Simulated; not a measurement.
# Diamond(111) ending in OH: the two faces of one slab

A diamond(111) slab of 6 atomic planes whose upper face ends in OH on 75 % of the surface atoms and hydrogen on the rest, and whose lower face ends in hydrogen (a = 2.522 Å in the plane for the 1 × 1 cell; the run's own cell, to which the k-points belong, is 2 × 2). Each panel weighs the states by their share in the outer region on that side and the vacuum beyond, unfolded onto the zone of the 1 × 1 surface cell. Taken from a PBE calculation by the program (a plane-wave cutoff of 420 eV and 6 × 6 × 1 k-points). Zero is the highest filled state on the path.

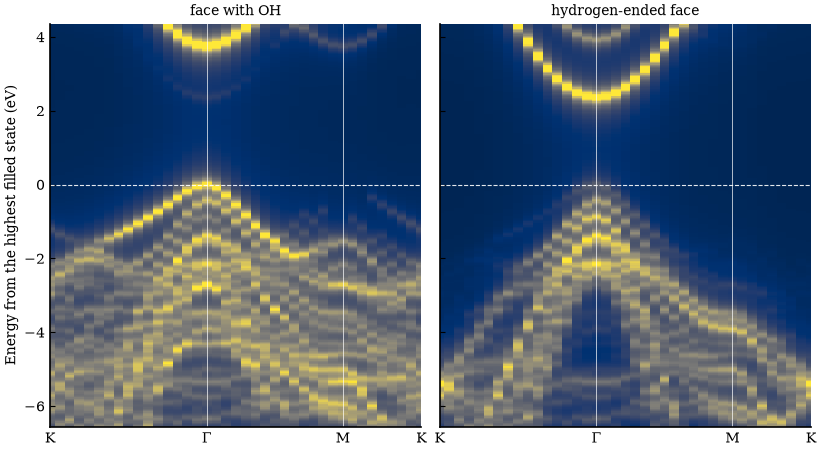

Some levels keep to one side. These, for example, have over 60 % of the weight in the outer layers of one face and under 10 % in those of the other:

| held by | point | energy (eV) | share there (%) | share at the other face (%) |
| --- | --- | --- | --- | --- |
| face with OH | K | −2.53 | 89 | 1 |
| face with OH | M | −1.55 | 88 | 1 |
| face with OH | Γ | −4.32 | 90 | 3 |
| hydrogen-ended face | Γ | 2.36 | 86 | 1 |

For comparison, half of the levels shown have more than 33 % of their weight in the outer layers with OH and more than 30 % in those of the other face. In so thin a slab bulk bands appear as separate lines too, which reach both faces. Empty levels, the lowest ones included, can lie mostly in the vacuum beyond the atoms, which counts to the nearer face. For this picture levels are drawn 200 meV wide (full width at half height); bright means much weight. Each panel has its own colour scale. Spin–orbit coupling is left out.

Run time: 2.5 min on 4 threads of Arm Neoverse V1, shared host (SCF, states at listed k-points and DOS, PBE, H8C24O3, 35 atoms, k-mesh 6×6×1, cutoff 420 eV).
